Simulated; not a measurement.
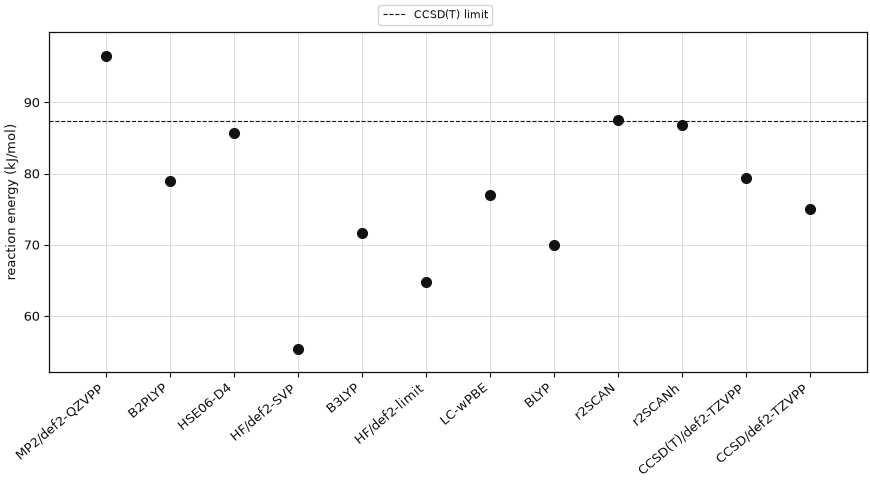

Electronic reaction energy of SiNH₄SeBr (N[SiH]([SeH])Br) + H₂ ([H][H]) → SiNH₅Se (N[SiH2][SeH]) + HBr (Br) (SMILES in brackets) at several levels (functionals in def2-TZVPP unless a basis is named), isolated molecules at PBE0-D4 triple-zeta geometries, minima by their frequencies, no zero-point or thermal terms. The line is frozen-core CCSD(T) at the basis limit (MP2 extrapolated from triple and quadruple zeta, plus CCSD(T) less MP2 in a smaller set). B2PLYP holds a correlation term that converges slowly with the basis, so part of the distance to the limit is basis error. No dispersion term is added to B2PLYP, B3LYP, LC-wPBE, BLYP, r2SCAN and r2SCANh. The distance of MP2/def2-QZVPP, HF/def2-SVP, CCSD(T)/def2-TZVPP and CCSD/def2-TZVPP to the limit includes basis error. The limit lies 8.0 kJ/mol from CCSD(T)/def2-TZVPP, so the line itself is uncertain by a part of that.

What do zero-point energy and temperature add?

Answer. Zero-point change 6.3 kJ/mol; at 298.15 K and 1 bar the CCSD(T) limit plus thermal terms gives an enthalpy of reaction of 90.8 and a free energy of 82.2 kJ/mol (harmonic PBE0-D4 modes, ideal gas).

Give the values.

Answer.
```
             level  kJ/mol  less CCSD(T) limit
    MP2/def2-QZVPP    96.5                 9.2
            B2PLYP    79.0                −8.4
          HSE06-D4    85.8                −1.6
       HF/def2-SVP    55.4               −31.9
             B3LYP    71.7               −15.7
     HF/def2-limit    64.8               −22.6
           LC-wPBE    77.0               −10.4
              BLYP    70.0               −17.3
            r2SCAN    87.6                 0.2
           r2SCANh    86.8                −0.5
CCSD(T)/def2-TZVPP    79.3                −8.0
   CCSD/def2-TZVPP    75.0               −12.3
     CCSD(T) limit    87.4                 0.0
```

Known limits of this run: no scalar relativity up to krypton; outer-core shells are correlated without core-valence functions, which makes the correlated values less sure.
